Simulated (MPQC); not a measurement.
# One shape, several levels: GeH2F (SMILES [F][GeH2])

Wanted: a comparison of 6 runs (UHF/STO-3G, UHF/3-21G, UHF/pcseg-1, UHF/def2-SVP, UHF/def2-TZVP, UPBE0/def2-SVP) of GeH2F. 

The calculation is run with MPQC 2.3.1.

## Step 1: The system as given

GeH2F: 4 atoms, total charge 0, spin state doublet. As SMILES, `[F][GeH2]`. Geometry: relaxed at PBE0-D4/def2-TZVP.

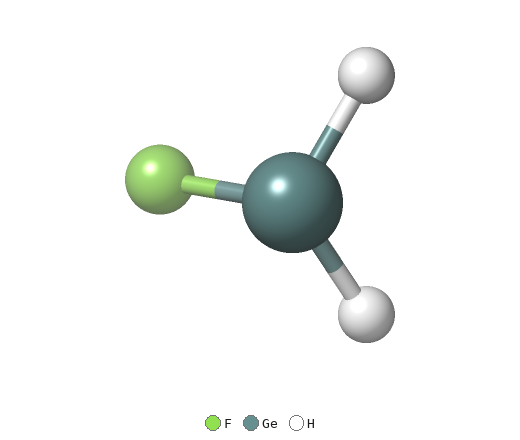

The structure, seen from a chosen angle (fluorine green, germanium teal, hydrogen white).

## Step 2: Energy and gradient at UHF/STO-3G (run 1)

mol.in

```
molecule<Molecule>: (
  symmetry = c1
  unit = bohr
  { atoms geometry } = {
    F  [ 0.26116015 -1.10624567 2.72498507 ]
    Ge [ 0.57768928 -0.42178687 -0.48584859 ]
    H  [ -2.03863654 -0.99739745 -1.66673844 ]
    H  [ 1.30466692 2.41129054 -0.61057051 ]
  }
)
basis<GaussianBasisSet>: (
  name = "STO-3G"
  molecule = $:molecule
  basisdir = "."
  puream = yes
)
mpqc: (
  checkpoint = no
  savestate = no
  restart = no
  do_energy = yes
  do_gradient = yes
  optimize = no
  mole<UHF>: (
    molecule = $:molecule
    basis = $:basis
    total_charge = 0
    multiplicity = 2
    memory = 1000000000
    print_evals = yes
    maxiter = 120
    value_accuracy = 1e-08
    guess_wavefunction<UHF>: (
      molecule = $:molecule
      total_charge = 0
      multiplicity = 2
      memory = 1000000000
      value_accuracy = 1e-3
      basis<GaussianBasisSet>: (
        name = "STO-3G"
        molecule = $:molecule
      )
    )
  )
)
```

The basis set STO-3G is read from a file made from the Basis Set Exchange's data (not shown).

On the command line:

```sh
$ mpqc mol.in > mol.out
```

Output:

```text
MPQC: Massively Parallel Quantum Chemistry
[...]
      USCF::init: total charge = 0
[...]
      iter     1 energy = -2149.9561917382 delta = 5.39192e-01
[...]
  <S^2>      = 0.752723
  total scf energy = -2150.9042852794
[...]
Value of the MolecularEnergy: -2150.9042852794
  Gradient of the MolecularEnergy:
      1   -0.0031276263
      2   -0.0053026559
      3    0.0270082324
      4    0.0265416696
      5   -0.0221657145
      6   -0.0124098776
      7   -0.0367968905
      8   -0.0118411972
      9   -0.0152254271
     10    0.0133828472
     11    0.0393095676
     12    0.0006270723
[...]
      symmetry = c1
[...]
      nbasis = 25
[...]
    nalpha = 22
    nbeta = 21
[...]
```

Wall time 0.65 s (1 thread of Intel Xeon Platinum 8488C (Sapphire Rapids), shared host); peak memory 0.081 GiB.

## Step 3: Energy and forces at UHF/3-21G (run 2)

run.in

```
molecule<Molecule>: (
    symmetry = c1
    unit = bohr
    { atoms geometry } = {
        F  [ 0.26116015  -1.10624567   2.72498507 ]
        Ge [ 0.57768928  -0.42178687  -0.48584859 ]
        H  [ -2.03863654  -0.99739745  -1.66673844 ]
        H  [ 1.30466692   2.41129054  -0.61057051 ]
    }
)
basis<GaussianBasisSet>: (
    name = "3-21G"
    molecule = $:molecule
    basisdir = "."
    puream = yes
)
mpqc: (
    checkpoint = no
    savestate = no
    restart = no
    do_energy = yes
    do_gradient = yes
    optimize = no
    mole<UHF>: (
        molecule = $:molecule
        basis = $:basis
        total_charge = 0
        multiplicity = 2
        memory = 1000000000
        print_evals = yes
        maxiter = 120
        value_accuracy = 1e-08
        guess_wavefunction<UHF>: (
            molecule = $:molecule
            total_charge = 0
            multiplicity = 2
            memory = 1000000000
            value_accuracy = 1e-3
            basis<GaussianBasisSet>: (
                name = "STO-3G"
                molecule = $:molecule
            )
        )
    )
)
```

The basis set 3-21G is read from a file made from the Basis Set Exchange's data (not shown).

On the command line:

```sh
$ mpqc run.in > run.out
```

Output:

```text
MPQC: Massively Parallel Quantum Chemistry
[...]
      USCF::init: total charge = 0
[...]
      iter     1 energy = -2149.9561917382 delta = 5.39192e-01
[...]
  <S^2>      = 0.751569
  total scf energy = -2165.3903312765
[...]
Value of the MolecularEnergy: -2165.3903312765
  Gradient of the MolecularEnergy:
      1   -0.0053048751
      2   -0.0030894536
      3    0.0267574756
      4    0.0093504970
      5    0.0010853197
      6   -0.0330285974
      7   -0.0040195076
      8   -0.0010276673
      9    0.0025043189
     10   -0.0000261144
     11    0.0030318012
     12    0.0037668029
[...]
      symmetry = c1
[...]
      nbasis = 35
[...]
    nalpha = 22
    nbeta = 21
[...]
```

Wall time 1.4 s (1 thread of Intel Xeon Platinum 8488C (Sapphire Rapids), shared host); peak memory 0.081 GiB.

Runs 3 to 5 aren't shown in full; the table further down has their settings and results.

## Step 4: Energy and forces at UPBE0/def2-SVP (run 6)

mol.in

```
% FGeH2
molecule<Molecule>: (
    symmetry = c1
    unit = angstrom
    { atoms geometry } = {
        F  [ 0.138200    -0.585400     1.442000 ]
        Ge [ 0.305700    -0.223200    -0.257100 ]
        H  [ -1.078800    -0.527800    -0.882000 ]
        H  [ 0.690400     1.276000    -0.323100 ]
    }
)
basis<GaussianBasisSet>: (
    name = "def2-SVP"
    molecule = $:molecule
    basisdir = "."
    puream = yes
)
mpqc: (
    checkpoint = no
    savestate = no
    restart = no
    do_energy = yes
    do_gradient = yes
    optimize = no
    mole<UKS>: (
        molecule = $:molecule
        basis = $:basis
        total_charge = 0
        multiplicity = 2
        memory = 1000000000
        print_evals = yes
        maxiter = 120
        value_accuracy = 1e-08
        functional<SumDenFunctional>: (
            a0 = 0.25
            coefs = [ 0.75 1 ]
            funcs: [ <PBEXFunctional>: () <PBECFunctional>: () ]
        )
        integrator<RadialAngularIntegrator>: ( grid = xfine )
        guess_wavefunction<UHF>: (
            molecule = $:molecule
            total_charge = 0
            multiplicity = 2
            memory = 1000000000
            value_accuracy = 1e-3
            basis<GaussianBasisSet>: (
                name = "STO-3G"
                molecule = $:molecule
            )
        )
    )
)
```

The basis set def2-SVP is read from a file made from the Basis Set Exchange's data (not shown).

On the command line:

```sh
$ mpqc mol.in > mol.out
```

Output:

```text
MPQC: Massively Parallel Quantum Chemistry
[...]
      USCF::init: total charge = 0
[...]
      iter     1 energy = -2149.9561919080 delta = 5.39192e-01
[...]
  WARNING: BeckeIntegrationWeight usually uses the atomic maximum
           probability radius, however this is not available for
[...]
  Integrated electron density error = 0.007643690902
  iter     1 energy = -2175.0213210907 delta = 2.35654e-01
[...]
  Integrated electron density error = 0.000001342971
  iter    24 energy = -2177.3242220290 delta = 2.58235e-08
  Integrated electron density error = 0.000001342973
  iter    25 energy = -2177.3242220288 delta = 1.50542e-08
  Integrated electron density error = 0.000001342972
  iter    26 energy = -2177.3242220288 delta = 1.01820e-08
[...]
  <S^2>      = 0.751399
  total scf energy = -2177.3242220288
[...]
  Integrated electron density error = 0.000001341684
  Total Gradient:
[...]
Value of the MolecularEnergy: -2177.3242220288
  Gradient of the MolecularEnergy:
      1   -0.0000759499
      2    0.0005774788
      3   -0.0014877617
      4   -0.0005517328
      5    0.0004441275
      6    0.0002461649
      7    0.0006518263
      8   -0.0001596634
      9    0.0007271660
     10   -0.0000241436
     11   -0.0008619429
     12    0.0005144309
[...]
        symmetry = c1
[...]
        nbasis = 56
[...]
      nalpha = 22
      nbeta = 21
[...]
```

Run time: 50 s. Hardware: 1 thread of Intel Xeon Platinum 8488C (Sapphire Rapids), shared host; peak memory 0.23 GiB.

## Step 5: The series

| run | level | starting guess | integration grid | energy (Eh) | ⟨S²⟩ | largest force (eV/Å) | wall time |
| --- | --- | --- | --- | --- | --- | --- | --- |
| 1 | UHF/STO-3G | STO-3G | – | -2150.904285 | 0.753 | 2.136 | 0.65 s |
| 2 | UHF/3-21G | STO-3G | – | -2165.390331 | 0.752 | 1.766 | 1.4 s |
| 3 | UHF/pcseg-1 | 3-21G | – | -2175.654209 | 0.753 | 0.673 | 6 s |
| 4 | UHF/def2-SVP | STO-3G | – | -2175.615057 | 0.753 | 0.424 | 5.7 s |
| 5 | UHF/def2-TZVP | 3-21G | – | -2176.011773 | 0.754 | 0.710 | 30 s |
| 6 | UPBE0/def2-SVP | STO-3G | xfine | -2177.324222 | 0.751 | 0.082 | 50 s |

## Step 6: Summary of results

| quantity | value |
| --- | --- |
| run 6: total energy | -2177.32422 Eh |
| run 6: ⟨S²⟩ | 0.751 |
| run 6: largest force on an atom | 0.082 eV/Å |

In run 1 the basis is minimal, so the values are rough. All runs together took 93 s, the longest 50 s.
